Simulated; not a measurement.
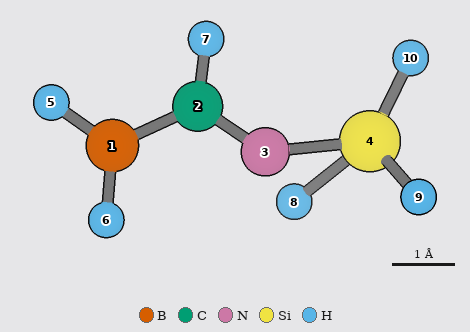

*The structure as given in the input (ball-and-stick view, seen on its broad side; atoms are numbered from 1 in the order of the input).*

**Molecular dynamics, with input and output: CH6BNSi (part 1 of 3)**

The run: molecular dynamics of CH6BNSi. Method and program: RKS PBE-D4/cc-pVDZ.

It belongs to a series of runs on one base structure; here: dynamics from the highest image of the converged band. Figures and captions count atoms from 1; the log counts them from 0 in places.

The program's output:
```
Engine: dft, x86_64-unknown-linux-gnu
Functional definition: PBE
  parameter kappa = 0.804
  parameter beta = 0.06672455060314922
  exchange = pbe_x(kappa = kappa, mu = beta*pi^2/3)
  correlation = pbe_c(beta = beta)
1118 factors; their error is unknown
mean field evaluation 1: about -11153.8106 eV, gradient 6.4e1 eV
mean field evaluation 2: about -10948.3795 eV, gradient 2.3e2 eV
mean field evaluation 4: about -11164.9959 eV, gradient 1.8e1 eV
mean field evaluation 8: about -11166.5457 eV, gradient 1.3e-1 eV
mean field evaluation 16: about -11166.5075 eV, gradient 1.9e-3 eV
mean field -11166.50749701 eV, -410.3615815844 hartree, gradient 1.9e-5 eV, S^2 0.000000; 0 other end points of the search recorded, 0 dependent functions left out
the calculation of the forces begins
reference -11166.50753713 eV, -410.3615830589 hartree; 19, 19 occupied and 71, 71 virtual orbitals, 1118 factors
md step     0: t =     0.00 fs  T =   100.0 K  F+E_penalty+E_count = -11166.68544432 eV  E_kin = 0.103408 eV  conserved = -11166.58203632 eV  (30 SCF iters)
these checks for a lower state are left out or cut short: starts, cluster_reference, orbital_swaps, neighbouring_geometries, increment
1118 factors; their error is unknown
mean field -11166.50554716 eV, -410.3615099286 hartree, gradient 1.5e-5 eV, S^2 0.000000; 0 other end points of the search recorded, 0 dependent functions left out
the calculation of the forces begins
reference -11166.50558730 eV, -410.3615114040 hartree; 19, 19 occupied and 71, 71 virtual orbitals, 1118 factors
md step     1: t =     0.50 fs  T =    98.2 K  F+E_penalty+E_count = -11166.68357331 eV  E_kin = 0.101566 eV  conserved = -11166.58200721 eV  (33 SCF iters)
[... from here on the SCF iterations and repeated set-up lines of each step are left out, up to the last step ...]
md step     2: t =     1.00 fs  T =    93.3 K  F+E_penalty+E_count = -11166.67840370 eV  E_kin = 0.096460 eV  conserved = -11166.58194340 eV  (33 SCF iters)
md step     3: t =     1.50 fs  T =    86.1 K  F+E_penalty+E_count = -11166.67091320 eV  E_kin = 0.089055 eV  conserved = -11166.58185864 eV  (33 SCF iters)
md step     4: t =     2.00 fs  T =    78.0 K  F+E_penalty+E_count = -11166.66242026 eV  E_kin = 0.080651 eV  conserved = -11166.58176880 eV  (33 SCF iters)
md step     5: t =     2.50 fs  T =    70.3 K  F+E_penalty+E_count = -11166.65433498 eV  E_kin = 0.072647 eV  conserved = -11166.58168841 eV  (33 SCF iters)
md step     6: t =     3.00 fs  T =    64.1 K  F+E_penalty+E_count = -11166.64792578 eV  E_kin = 0.066297 eV  conserved = -11166.58162863 eV  (33 SCF iters)
md step     7: t =     3.50 fs  T =    60.5 K  F+E_penalty+E_count = -11166.64414070 eV  E_kin = 0.062545 eV  conserved = -11166.58159546 eV  (33 SCF iters)
md step     8: t =     4.00 fs  T =    59.9 K  F+E_penalty+E_count = -11166.64351007 eV  E_kin = 0.061921 eV  conserved = -11166.58158924 eV  (33 SCF iters)
md step     9: t =     4.50 fs  T =    62.4 K  F+E_penalty+E_count = -11166.64613874 eV  E_kin = 0.064534 eV  conserved = -11166.58160522 eV  (33 SCF iters)
md step    10: t =     5.00 fs  T =    67.8 K  F+E_penalty+E_count = -11166.65178071 eV  E_kin = 0.070146 eV  conserved = -11166.58163474 eV  (33 SCF iters)
md step    11: t =     5.50 fs  T =    75.7 K  F+E_penalty+E_count = -11166.65997761 eV  E_kin = 0.078311 eV  conserved = -11166.58166696 eV  (33 SCF iters)
md step    12: t =     6.00 fs  T =    85.6 K  F+E_penalty+E_count = -11166.67023515 eV  E_kin = 0.088545 eV  conserved = -11166.58168996 eV  (33 SCF iters)
md step    13: t =     6.50 fs  T =    97.2 K  F+E_penalty+E_count = -11166.68221322 eV  E_kin = 0.100520 eV  conserved = -11166.58169306 eV  (33 SCF iters)
md step    14: t =     7.00 fs  T =   110.5 K  F+E_penalty+E_count = -11166.69590060 eV  E_kin = 0.114233 eV  conserved = -11166.58166797 eV  (33 SCF iters)
md step    15: t =     7.50 fs  T =   125.8 K  F+E_penalty+E_count = -11166.71174994 eV  E_kin = 0.130139 eV  conserved = -11166.58161098 eV  (34 SCF iters)
md step    16: t =     8.00 fs  T =   144.3 K  F+E_penalty+E_count = -11166.73074284 eV  E_kin = 0.149218 eV  conserved = -11166.58152441 eV  (34 SCF iters)
md step    17: t =     8.50 fs  T =   167.2 K  F+E_penalty+E_count = -11166.75435880 eV  E_kin = 0.172940 eV  conserved = -11166.58141870 eV  (34 SCF iters)
md step    18: t =     9.00 fs  T =   196.4 K  F+E_penalty+E_count = -11166.78442330 eV  E_kin = 0.203110 eV  conserved = -11166.58131288 eV  (32 SCF iters)
md step    19: t =     9.50 fs  T =   233.6 K  F+E_penalty+E_count = -11166.82282805 eV  E_kin = 0.241594 eV  conserved = -11166.58123386 eV  (34 SCF iters)
md step    20: t =    10.00 fs  T =   280.4 K  F+E_penalty+E_count = -11166.87113959 eV  E_kin = 0.289933 eV  conserved = -11166.58120647 eV  (34 SCF iters, 3 dispersion substeps)
md step    21: t =    10.50 fs  T =   337.4 K  F+E_penalty+E_count = -11166.93017131 eV  E_kin = 0.348914 eV  conserved = -11166.58125729 eV  (34 SCF iters, 3 dispersion substeps)
md step    22: t =    11.00 fs  T =   404.5 K  F+E_penalty+E_count = -11166.99965450 eV  E_kin = 0.418267 eV  conserved = -11166.58138792 eV  (34 SCF iters, 3 dispersion substeps)
md step    23: t =    11.50 fs  T =   480.3 K  F+E_penalty+E_count = -11167.07824422 eV  E_kin = 0.496683 eV  conserved = -11166.58156137 eV  (33 SCF iters, 3 dispersion substeps)
md step    24: t =    12.00 fs  T =   563.2 K  F+E_penalty+E_count = -11167.16407143 eV  E_kin = 0.582371 eV  conserved = -11166.58170015 eV  (33 SCF iters, 3 dispersion substeps)
md step    25: t =    12.50 fs  T =   651.9 K  F+E_penalty+E_count = -11167.25579797 eV  E_kin = 0.674070 eV  conserved = -11166.58172803 eV  (33 SCF iters, 3 dispersion substeps)
md step    26: t =    13.00 fs  T =   746.4 K  F+E_penalty+E_count = -11167.35353959 eV  E_kin = 0.771879 eV  conserved = -11166.58166036 eV  (33 SCF iters, 3 dispersion substeps)
md step    27: t =    13.50 fs  T =   847.9 K  F+E_penalty+E_count = -11167.45847206 eV  E_kin = 0.876799 eV  conserved = -11166.58167268 eV  (33 SCF iters, 3 dispersion substeps)
md step    28: t =    14.00 fs  T =   955.8 K  F+E_penalty+E_count = -11167.57037681 eV  E_kin = 0.988359 eV  conserved = -11166.58201810 eV  (33 SCF iters, 3 dispersion substeps)
md step    29: t =    14.50 fs  T =  1065.3 K  F+E_penalty+E_count = -11167.68440521 eV  E_kin = 1.101617 eV  conserved = -11166.58278781 eV  (33 SCF iters, 3 dispersion substeps)
md step    30: t =    15.00 fs  T =  1166.7 K  F+E_penalty+E_count = -11167.79019688 eV  E_kin = 1.206437 eV  conserved = -11166.58376019 eV  (33 SCF iters, 3 dispersion substeps)
md step    31: t =    15.50 fs  T =  1248.1 K  F+E_penalty+E_count = -11167.87514085 eV  E_kin = 1.290597 eV  conserved = -11166.58454339 eV  (32 SCF iters, 3 dispersion substeps)
md step    32: t =    16.00 fs  T =  1300.6 K  F+E_penalty+E_count = -11167.92974903 eV  E_kin = 1.344884 eV  conserved = -11166.58486491 eV  (32 SCF iters, 3 dispersion substeps)
md step    33: t =    16.50 fs  T =  1321.5 K  F+E_penalty+E_count = -11167.95128352 eV  E_kin = 1.366569 eV  conserved = -11166.58471407 eV  (33 SCF iters, 3 dispersion substeps)
md step    34: t =    17.00 fs  T =  1314.7 K  F+E_penalty+E_count = -11167.94377531 eV  E_kin = 1.359518 eV  conserved = -11166.58425759 eV  (33 SCF iters, 3 dispersion substeps)
md step    35: t =    17.50 fs  T =  1288.0 K  F+E_penalty+E_count = -11167.91554487 eV  E_kin = 1.331851 eV  conserved = -11166.58369414 eV  (32 SCF iters, 3 dispersion substeps)
md step    36: t =    18.00 fs  T =  1250.5 K  F+E_penalty+E_count = -11167.87626009 eV  E_kin = 1.293092 eV  conserved = -11166.58316759 eV  (32 SCF iters, 3 dispersion substeps)
md step    37: t =    18.50 fs  T =  1210.8 K  F+E_penalty+E_count = -11167.83479556 eV  E_kin = 1.252047 eV  conserved = -11166.58274850 eV  (32 SCF iters, 3 dispersion substeps)
md step    38: t =    19.00 fs  T =  1175.7 K  F+E_penalty+E_count = -11167.79817076 eV  E_kin = 1.215716 eV  conserved = -11166.58245438 eV  (32 SCF iters, 3 dispersion substeps)
md step    39: t =    19.50 fs  T =  1149.8 K  F+E_penalty+E_count = -11167.77128365 eV  E_kin = 1.189006 eV  conserved = -11166.58227774 eV  (32 SCF iters, 3 dispersion substeps)
md step    40: t =    20.00 fs  T =  1136.1 K  F+E_penalty+E_count = -11167.75702214 eV  E_kin = 1.174813 eV  conserved = -11166.58220889 eV  (32 SCF iters, 3 dispersion substeps)
md step    41: t =    20.50 fs  T =  1135.5 K  F+E_penalty+E_count = -11167.75641630 eV  E_kin = 1.174170 eV  conserved = -11166.58224677 eV  (32 SCF iters, 3 dispersion substeps)
md step    42: t =    21.00 fs  T =  1147.2 K  F+E_penalty+E_count = -11167.76865638 eV  E_kin = 1.186255 eV  conserved = -11166.58240184 eV  (32 SCF iters, 3 dispersion substeps)
md step    43: t =    21.50 fs  T =  1168.4 K  F+E_penalty+E_count = -11167.79093689 eV  E_kin = 1.208246 eV  conserved = -11166.58269080 eV  (31 SCF iters, 3 dispersion substeps)
md step    44: t =    22.00 fs  T =  1194.4 K  F+E_penalty+E_count = -11167.81821371 eV  E_kin = 1.235092 eV  conserved = -11166.58312173 eV  (32 SCF iters, 3 dispersion substeps)
md step    45: t =    22.50 fs  T =  1217.9 K  F+E_penalty+E_count = -11167.84311717 eV  E_kin = 1.259452 eV  conserved = -11166.58366544 eV  (31 SCF iters, 3 dispersion substeps)
md step    46: t =    23.00 fs  T =  1230.3 K  F+E_penalty+E_count = -11167.85646578 eV  E_kin = 1.272253 eV  conserved = -11166.58421262 eV  (32 SCF iters, 3 dispersion substeps)
md step    47: t =    23.50 fs  T =  1222.8 K  F+E_penalty+E_count = -11167.84898438 eV  E_kin = 1.264437 eV  conserved = -11166.58454704 eV  (31 SCF iters, 3 dispersion substeps)
md step    48: t =    24.00 fs  T =  1189.6 K  F+E_penalty+E_count = -11167.81456762 eV  E_kin = 1.230175 eV  conserved = -11166.58439268 eV  (32 SCF iters, 3 dispersion substeps)
md step    49: t =    24.50 fs  T =  1132.1 K  F+E_penalty+E_count = -11167.75429943 eV  E_kin = 1.170700 eV  conserved = -11166.58359903 eV  (32 SCF iters, 3 dispersion substeps)
md step    50: t =    25.00 fs  T =  1060.0 K  F+E_penalty+E_count = -11167.67852616 eV  E_kin = 1.096131 eV  conserved = -11166.58239538 eV  (32 SCF iters, 3 dispersion substeps)
md step    51: t =    25.50 fs  T =   988.4 K  F+E_penalty+E_count = -11167.60351485 eV  E_kin = 1.022099 eV  conserved = -11166.58141616 eV  (33 SCF iters, 3 dispersion substeps)
md step    52: t =    26.00 fs  T =   929.7 K  F+E_penalty+E_count = -11167.54262730 eV  E_kin = 0.961385 eV  conserved = -11166.58124260 eV  (33 SCF iters, 3 dispersion substeps)
md step    53: t =    26.50 fs  T =   886.3 K  F+E_penalty+E_count = -11167.49831661 eV  E_kin = 0.916468 eV  conserved = -11166.58184910 eV  (33 SCF iters, 3 dispersion substeps)
md step    54: t =    27.00 fs  T =   850.7 K  F+E_penalty+E_count = -11167.46230801 eV  E_kin = 0.879653 eV  conserved = -11166.58265485 eV  (33 SCF iters, 3 dispersion substeps)
md step    55: t =    27.50 fs  T =   812.6 K  F+E_penalty+E_count = -11167.42340581 eV  E_kin = 0.840302 eV  conserved = -11166.58310359 eV  (34 SCF iters, 3 dispersion substeps)
md step    56: t =    28.00 fs  T =   766.2 K  F+E_penalty+E_count = -11167.37531672 eV  E_kin = 0.792275 eV  conserved = -11166.58304162 eV  (34 SCF iters, 3 dispersion substeps)
md step    57: t =    28.50 fs  T =   712.2 K  F+E_penalty+E_count = -11167.31909367 eV  E_kin = 0.736456 eV  conserved = -11166.58263728 eV  (34 SCF iters, 3 dispersion substeps)
md step    58: t =    29.00 fs  T =   656.4 K  F+E_penalty+E_count = -11167.26092380 eV  E_kin = 0.678788 eV  conserved = -11166.58213586 eV  (34 SCF iters, 3 dispersion substeps)
md step    59: t =    29.50 fs  T =   606.2 K  F+E_penalty+E_count = -11167.20856976 eV  E_kin = 0.626858 eV  conserved = -11166.58171204 eV  (34 SCF iters, 3 dispersion substeps)
md step    60: t =    30.00 fs  T =   567.9 K  F+E_penalty+E_count = -11167.16868736 eV  E_kin = 0.587242 eV  conserved = -11166.58144512 eV  (34 SCF iters, 3 dispersion substeps)
md step    61: t =    30.50 fs  T =   545.6 K  F+E_penalty+E_count = -11167.14550653 eV  E_kin = 0.564153 eV  conserved = -11166.58135383 eV  (34 SCF iters, 3 dispersion substeps)
md step    62: t =    31.00 fs  T =   540.6 K  F+E_penalty+E_count = -11167.14045094 eV  E_kin = 0.559017 eV  conserved = -11166.58143418 eV  (34 SCF iters, 3 dispersion substeps)
md step    63: t =    31.50 fs  T =   551.7 K  F+E_penalty+E_count = -11167.15215951 eV  E_kin = 0.570479 eV  conserved = -11166.58168014 eV  (34 SCF iters, 3 dispersion substeps)
md step    64: t =    32.00 fs  T =   574.9 K  F+E_penalty+E_count = -11167.17661025 eV  E_kin = 0.594528 eV  conserved = -11166.58208176 eV  (34 SCF iters, 3 dispersion substeps)
md step    65: t =    32.50 fs  T =   604.2 K  F+E_penalty+E_count = -11167.20737181 eV  E_kin = 0.624768 eV  conserved = -11166.58260344 eV  (34 SCF iters, 3 dispersion substeps)
md step    66: t =    33.00 fs  T =   631.7 K  F+E_penalty+E_count = -11167.23632055 eV  E_kin = 0.653177 eV  conserved = -11166.58314309 eV  (34 SCF iters, 3 dispersion substeps)
md step    67: t =    33.50 fs  T =   649.8 K  F+E_penalty+E_count = -11167.25539635 eV  E_kin = 0.671900 eV  conserved = -11166.58349609 eV  (34 SCF iters, 3 dispersion substeps)
md step    68: t =    34.00 fs  T =   654.2 K  F+E_penalty+E_count = -11167.25982648 eV  E_kin = 0.676444 eV  conserved = -11166.58338254 eV  (34 SCF iters, 3 dispersion substeps)
md step    69: t =    34.50 fs  T =   647.5 K  F+E_penalty+E_count = -11167.25221481 eV  E_kin = 0.669594 eV  conserved = -11166.58262038 eV  (33 SCF iters, 3 dispersion substeps)
md step    70: t =    35.00 fs  T =   641.5 K  F+E_penalty+E_count = -11167.24479320 eV  E_kin = 0.663371 eV  conserved = -11166.58142235 eV  (33 SCF iters, 3 dispersion substeps)
md step    71: t =    35.50 fs  T =   653.0 K  F+E_penalty+E_count = -11167.25574376 eV  E_kin = 0.675248 eV  conserved = -11166.58049582 eV  (33 SCF iters, 3 dispersion substeps)
md step    72: t =    36.00 fs  T =   694.5 K  F+E_penalty+E_count = -11167.29873398 eV  E_kin = 0.718158 eV  conserved = -11166.58057596 eV  (33 SCF iters, 3 dispersion substeps)
md step    73: t =    36.50 fs  T =   764.8 K  F+E_penalty+E_count = -11167.37258496 eV  E_kin = 0.790878 eV  conserved = -11166.58170725 eV  (33 SCF iters, 3 dispersion substeps)
md step    74: t =    37.00 fs  T =   848.7 K  F+E_penalty+E_count = -11167.46083587 eV  E_kin = 0.877658 eV  conserved = -11166.58317759 eV  (33 SCF iters, 3 dispersion substeps)
md step    75: t =    37.50 fs  T =   926.2 K  F+E_penalty+E_count = -11167.54194154 eV  E_kin = 0.957734 eV  conserved = -11166.58420705 eV  (33 SCF iters, 3 dispersion substeps)
md step    76: t =    38.00 fs  T =   982.7 K  F+E_penalty+E_count = -11167.60067472 eV  E_kin = 1.016171 eV  conserved = -11166.58450407 eV  (33 SCF iters, 3 dispersion substeps)
md step    77: t =    38.50 fs  T =  1014.0 K  F+E_penalty+E_count = -11167.63274665 eV  E_kin = 1.048515 eV  conserved = -11166.58423201 eV  (34 SCF iters, 3 dispersion substeps)
md step    78: t =    39.00 fs  T =  1024.1 K  F+E_penalty+E_count = -11167.64269925 eV  E_kin = 1.058998 eV  conserved = -11166.58370162 eV  (34 SCF iters, 3 dispersion substeps)
md step    79: t =    39.50 fs  T =  1021.4 K  F+E_penalty+E_count = -11167.63932189 eV  E_kin = 1.056165 eV  conserved = -11166.58315646 eV  (50 SCF iters, 3 dispersion substeps)
md step    80: t =    40.00 fs  T =  1014.5 K  F+E_penalty+E_count = -11167.63182456 eV  E_kin = 1.049095 eV  conserved = -11166.58272942 eV  (33 SCF iters, 3 dispersion substeps)
md step    81: t =    40.50 fs  T =  1010.7 K  F+E_penalty+E_count = -11167.62763891 eV  E_kin = 1.045168 eV  conserved = -11166.58247071 eV  (32 SCF iters, 3 dispersion substeps)
md step    82: t =    41.00 fs  T =  1014.6 K  F+E_penalty+E_count = -11167.63151948 eV  E_kin = 1.049136 eV  conserved = -11166.58238323 eV  (32 SCF iters, 3 dispersion substeps)
md step    83: t =    41.50 fs  T =  1027.9 K  F+E_penalty+E_count = -11167.64540752 eV  E_kin = 1.062956 eV  conserved = -11166.58245159 eV  (32 SCF iters, 3 dispersion substeps)
md step    84: t =    42.00 fs  T =  1050.2 K  F+E_penalty+E_count = -11167.66861539 eV  E_kin = 1.085956 eV  conserved = -11166.58265945 eV  (32 SCF iters, 3 dispersion substeps)
md step    85: t =    42.50 fs  T =  1078.3 K  F+E_penalty+E_count = -11167.69807517 eV  E_kin = 1.115086 eV  conserved = -11166.58298891 eV  (32 SCF iters, 3 dispersion substeps)
md step    86: t =    43.00 fs  T =  1107.5 K  F+E_penalty+E_count = -11167.72863402 eV  E_kin = 1.145223 eV  conserved = -11166.58341079 eV  (31 SCF iters, 3 dispersion substeps)
md step    87: t =    43.50 fs  T =  1131.1 K  F+E_penalty+E_count = -11167.75351459 eV  E_kin = 1.169638 eV  conserved = -11166.58387689 eV  (31 SCF iters, 3 dispersion substeps)
md step    88: t =    44.00 fs  T =  1141.9 K  F+E_penalty+E_count = -11167.76507834 eV  E_kin = 1.180770 eV  conserved = -11166.58430808 eV  (31 SCF iters, 3 dispersion substeps)
md step    89: t =    44.50 fs  T =  1132.9 K  F+E_penalty+E_count = -11167.75607359 eV  E_kin = 1.171489 eV  conserved = -11166.58458449 eV  (31 SCF iters, 3 dispersion substeps)
md step    90: t =    45.00 fs  T =  1099.4 K  F+E_penalty+E_count = -11167.72145767 eV  E_kin = 1.136885 eV  conserved = -11166.58457239 eV  (33 SCF iters, 3 dispersion substeps)
md step    91: t =    45.50 fs  T =  1040.8 K  F+E_penalty+E_count = -11167.66042316 eV  E_kin = 1.076238 eV  conserved = -11166.58418483 eV  (33 SCF iters, 3 dispersion substeps)
md step    92: t =    46.00 fs  T =   961.5 K  F+E_penalty+E_count = -11167.57773255 eV  E_kin = 0.994273 eV  conserved = -11166.58345931 eV  (33 SCF iters, 3 dispersion substeps)
md step    93: t =    46.50 fs  T =   871.0 K  F+E_penalty+E_count = -11167.48325888 eV  E_kin = 0.900672 eV  conserved = -11166.58258652 eV  (33 SCF iters, 3 dispersion substeps)
md step    94: t =    47.00 fs  T =   780.9 K  F+E_penalty+E_count = -11167.38930627 eV  E_kin = 0.807470 eV  conserved = -11166.58183615 eV  (33 SCF iters, 3 dispersion substeps)
md step    95: t =    47.50 fs  T =   701.5 K  F+E_penalty+E_count = -11167.30676324 eV  E_kin = 0.725365 eV  conserved = -11166.58139832 eV  (32 SCF iters, 3 dispersion substeps)
md step    96: t =    48.00 fs  T =   639.2 K  F+E_penalty+E_count = -11167.24225638 eV  E_kin = 0.660972 eV  conserved = -11166.58128478 eV  (32 SCF iters, 3 dispersion substeps)
md step    97: t =    48.50 fs  T =   596.1 K  F+E_penalty+E_count = -11167.19776151 eV  E_kin = 0.616393 eV  conserved = -11166.58136892 eV  (32 SCF iters, 3 dispersion substeps)
md step    98: t =    49.00 fs  T =   571.3 K  F+E_penalty+E_count = -11167.17225315 eV  E_kin = 0.590750 eV  conserved = -11166.58150296 eV  (32 SCF iters, 3 dispersion substeps)
md step    99: t =    49.50 fs  T =   563.0 K  F+E_penalty+E_count = -11167.16381924 eV  E_kin = 0.582220 eV  conserved = -11166.58159878 eV  (32 SCF iters, 3 dispersion substeps)
md step   100: t =    50.00 fs  T =   570.0 K  F+E_penalty+E_count = -11167.17102855 eV  E_kin = 0.589393 eV  conserved = -11166.58163604 eV  (32 SCF iters, 3 dispersion substeps)
md step   101: t =    50.50 fs  T =   591.5 K  F+E_penalty+E_count = -11167.19331878 eV  E_kin = 0.611685 eV  conserved = -11166.58163373 eV  (32 SCF iters, 3 dispersion substeps)
md step   102: t =    51.00 fs  T =   627.7 K  F+E_penalty+E_count = -11167.23075606 eV  E_kin = 0.649132 eV  conserved = -11166.58162356 eV  (33 SCF iters, 3 dispersion substeps)
md step   103: t =    51.50 fs  T =   678.8 K  F+E_penalty+E_count = -11167.28355247 eV  E_kin = 0.701914 eV  conserved = -11166.58163800 eV  (32 SCF iters, 3 dispersion substeps)
md step   104: t =    52.00 fs  T =   744.5 K  F+E_penalty+E_count = -11167.35154270 eV  E_kin = 0.769835 eV  conserved = -11166.58170740 eV  (32 SCF iters, 3 dispersion substeps)
md step   105: t =    52.50 fs  T =   823.8 K  F+E_penalty+E_count = -11167.43368652 eV  E_kin = 0.851827 eV  conserved = -11166.58185937 eV  (32 SCF iters, 3 dispersion substeps)
md step   106: t =    53.00 fs  T =   914.4 K  F+E_penalty+E_count = -11167.52763382 eV  E_kin = 0.945522 eV  conserved = -11166.58211217 eV  (33 SCF iters, 3 dispersion substeps)
md step   107: t =    53.50 fs  T =  1012.5 K  F+E_penalty+E_count = -11167.62944114 eV  E_kin = 1.046976 eV  conserved = -11166.58246538 eV  (31 SCF iters, 3 dispersion substeps)
md step   108: t =    54.00 fs  T =  1112.8 K  F+E_penalty+E_count = -11167.73357989 eV  E_kin = 1.150691 eV  conserved = -11166.58288925 eV  (31 SCF iters, 3 dispersion substeps)
md step   109: t =    54.50 fs  T =  1208.9 K  F+E_penalty+E_count = -11167.83338515 eV  E_kin = 1.250064 eV  conserved = -11166.58332121 eV  (31 SCF iters, 3 dispersion substeps)
md step   110: t =    55.00 fs  T =  1294.2 K  F+E_penalty+E_count = -11167.92198283 eV  E_kin = 1.338303 eV  conserved = -11166.58367986 eV  (31 SCF iters, 3 dispersion substeps)
```

Cost: the PBE-D4/cc-pVDZ dynamics run behind this (10 atoms in its input) took 3.2 min of wall time on 2 threads of Intel Xeon Platinum 8488C (Sapphire Rapids), with a peak memory of 0.18 GiB. Command: `dft run input.yaml --threads 2 --pin off --max-ram 3072MiB --backend cpu --events-out ev --progress --plain --runs-dir out`. The host was shared with other jobs. The program was a development build.
